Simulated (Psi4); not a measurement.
**MP2/cc-pVDZ run of CH4F2Si (SMILES C[SiH](F)F)**

Aim: the vertical singlet–triplet gap of CH4F2Si at MP2/cc-pVDZ, from 2 runs. 

Program for the calculation: Psi4 1.11.

5 further runs of the same task are left out: 3 that didn't finish, 2 set aside as unsound or not needed.

## Step 1: The molecule

CH4F2Si: 8 atoms, total charge 0, spin state singlet. As SMILES, `C[SiH](F)F`. Geometry: relaxed at PBE0-D4/def2-TZVP.

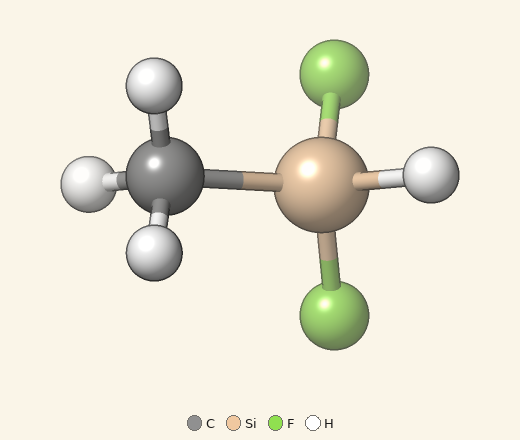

Viewed from a chosen angle; carbon grey, silicon light orange, fluorine green, hydrogen white.

## Step 2: The energy at MP2/cc-pVDZ

Contents of calc.in:

```
memory 2.2 GB

molecule {
  0 1
  C     -0.387100     0.881700    -0.174700
  Si     0.329300    -0.775200     0.180600
  F      1.916300    -0.678300     0.226700
  F     -0.035400    -1.783900    -0.994000
  H     -0.013400     1.269000    -1.125400
  H     -0.122700     1.591000     0.613300
  H     -1.476800     0.824400    -0.231400
  H     -0.118100    -1.385700     1.449000
  symmetry c1
  no_reorient
  no_com
}

set {
  basis cc-pVDZ
  reference rhf
  puream true
  e_convergence 1e-09
  d_convergence 1e-08
  scf_type pk
  num_frozen_docc 8
  mp2_type conv
}

energy('mp2')
```

Launch:

```bash
$ psi4 -i calc.in -o calc.out -n 1
```

calc.out:

```text
[...]
  Running in c1 symmetry.
[...]
  Nuclear repulsion =  183.047944540804394
[...]
  Multiplicity = 1
[...]
  Nalpha       = 21
  Nbeta        = 21
[...]
    Number of basis functions: 80
[...]
   @RHF iter   1:  -528.04254559867536   -8.08987e-01   5.83489e-03 ADIIS/DIIS
[...]
   @RHF iter  10:  -528.14434878502925   -5.34328e-12   5.22621e-09 DIIS
[...]
    Orbital Energies [Eh]
    ---------------------
    Doubly Occupied:
       1A    -68.871164     2A    -26.293914     3A    -26.293908
       4A    -11.235121     5A     -6.212035     6A     -4.320571
       7A     -4.318869     8A     -4.316872     9A     -1.607457
      10A     -1.587343    11A     -0.976153    12A     -0.786206
      13A     -0.708354    14A     -0.693123    15A     -0.683857
      16A     -0.655026    17A     -0.635832    18A     -0.586613
      19A     -0.573424    20A     -0.557073    21A     -0.474394
[...]
  @RHF Final Energy:  -528.14434878502925
   => Energetics <=
    Nuclear Repulsion Energy =            183.0479445408043944
    One-Electron Energy =               -1097.6099692335667442
    Two-Electron Energy =                 386.4176759077332122
    Total Energy =                       -528.1443487850292513
[...]
 Multipole Moments:
 ------------------------------------------------------------------------------------
     Multipole            Electronic (a.u.)      Nuclear  (a.u.)        Total (a.u.)
 ------------------------------------------------------------------------------------
 L = 1.  Multiply by 2.5417464519 to convert [e a0] to [Debye]
 Dipole X            :        -33.6415701           33.0412944           -0.6002757
 Dipole Y            :         48.7149479          -48.0438301            0.6711178
 Dipole Z            :          9.2714095           -8.9195073            0.3519022
 Magnitude           :                                                    0.9667291
[...]
	SCS-MP2 Total Energy (a.u.)        :  -528.74777130093401
	SOS-MP2 Total Energy (a.u.)        :  -528.69621847455312
	SCSN-MP2 Total Energy (a.u.)       :  -528.41654770832042
[...]
	SOS-PI-MP2 Total Energy (a.u.)     :  -528.78819675614045
[...]
	MP2 Total Energy (a.u.)            :  -528.75889867210856
[...]
```

Wall time 9.3 s (1 thread of AMD EPYC 7R43 (Zen 3), shared host); peak memory 0.35 GiB.

## Step 3: The triplet at the same level

Contents of calc.dat:

```
memory 2200 MB

molecule {
  0 3
  C     -0.387100     0.881700    -0.174700
  Si     0.329300    -0.775200     0.180600
  F      1.916300    -0.678300     0.226700
  F     -0.035400    -1.783900    -0.994000
  H     -0.013400     1.269000    -1.125400
  H     -0.122700     1.591000     0.613300
  H     -1.476800     0.824400    -0.231400
  H     -0.118100    -1.385700     1.449000
  symmetry c1
}

set globals {
  basis cc-pVDZ
  reference uhf
  puream true
  e_convergence 1e-09
  d_convergence 1e-08
  scf_type pk
  num_frozen_docc 8
  mp2_type conv
  maxiter 100
  soscf true
  soscf_start_convergence 0.001
}

result, w = energy('mp2', return_wfn=True)
```

Launch:

```bash
$ psi4 -n 1 calc.dat calc.out
```

calc.out:

```text
[...]
  Running in c1 symmetry.
[...]
  Nuclear repulsion =  183.047944540804366
[...]
  Multiplicity = 3
[...]
  Nalpha       = 22
  Nbeta        = 20
[...]
    Number of basis functions: 80
[...]
   @UHF iter   1:  -527.66878577154228   -4.35227e-01   5.76461e-03 DIIS/ADIIS
[...]
   @UHF iter  50:  -527.78733614549105   -4.09273e-12   8.81742e-09 SOSCF, nmicro=conv
[...]
   @S^2 Observed:                2.021061072E+00
[...]
    Orbital Energies [Eh]
    ---------------------
    Alpha Occupied:
       1A    -68.878333     2A    -26.302102     3A    -26.270831
       4A    -11.337181     5A     -6.218165     6A     -4.329820
       7A     -4.326637     8A     -4.322739     9A     -1.611105
      10A     -1.576457    11A     -1.078158    12A     -0.800663
      13A     -0.711754    14A     -0.701343    15A     -0.698051
      16A     -0.657843    17A     -0.648901    18A     -0.636189
      19A     -0.625530    20A     -0.622435    21A     -0.553281
      22A     -0.096326
    Alpha Virtual:
      23A      0.145872    24A      0.181306    25A      0.204696
[...]
  @UHF Final Energy:  -527.78733614549105
   => Energetics <=
    Nuclear Repulsion Energy =            183.0479445408043659
    One-Electron Energy =               -1096.8208323266992466
    Two-Electron Energy =                 385.9855516404038553
    Total Energy =                       -527.7873361454910537
  UHF NO Occupations:
  HONO-2 :   20  A 1.9916227
  HONO-1 :   21  A 1.0000000
[...]
 Multipole Moments:
 ------------------------------------------------------------------------------------
     Multipole            Electronic (a.u.)      Nuclear  (a.u.)        Total (a.u.)
 ------------------------------------------------------------------------------------
 L = 1.  Multiply by 2.5417464519 to convert [e a0] to [Debye]
 Dipole X            :          3.0756392           -4.2762117           -1.2005724
 Dipole Y            :         -4.5080914            5.7380870            1.2299957
 Dipole Z            :         -1.8190962            1.6399405           -0.1791557
 Magnitude           :                                                    1.7281089
[...]
	SCS-MP2 Total Energy (a.u.)        :  -528.38582489847681
	SOS-MP2 Total Energy (a.u.)        :  -528.33312941828035
	SCSN-MP2 Total Energy (a.u.)       :  -528.06556828092869
[...]
	SOS-PI-MP2 Total Energy (a.u.)     :  -528.42409496374523
[...]
	MP2 Total Energy (a.u.)            :  -528.40025031340508
[...]
```

Run time: 39 s. Hardware: 1 thread of AMD EPYC 7R43 (Zen 3), shared host; peak memory 0.38 GiB.

## Step 4: Results

Level: MP2/cc-pVDZ, 8 core orbitals frozen.

| quantity | value |
| --- | --- |
| singlet: total energy | -528.75890 Eh |
| singlet: HOMO energy (Hartree–Fock orbitals) | -12.91 eV |
| singlet: LUMO energy (Hartree–Fock orbitals) | 4.83 eV |
| singlet: HOMO–LUMO gap (Hartree–Fock orbitals) | 17.74 eV |
| singlet: correlation energy (8 core orbitals frozen) | -614.5 mEh |
| triplet: total energy | -528.40025 Eh |
| triplet: HOMO energy (Hartree–Fock orbitals) (highest over α and β) | -2.62 eV |
| triplet: correlation energy (8 core orbitals frozen) | -612.9 mEh |
| triplet: ⟨S²⟩ of the reference determinant | 2.021 |
| vertical energy of the triplet above the singlet | 9.759 eV |

At this shape the triplet lies 9.76 eV (942 kJ/mol) above the singlet.
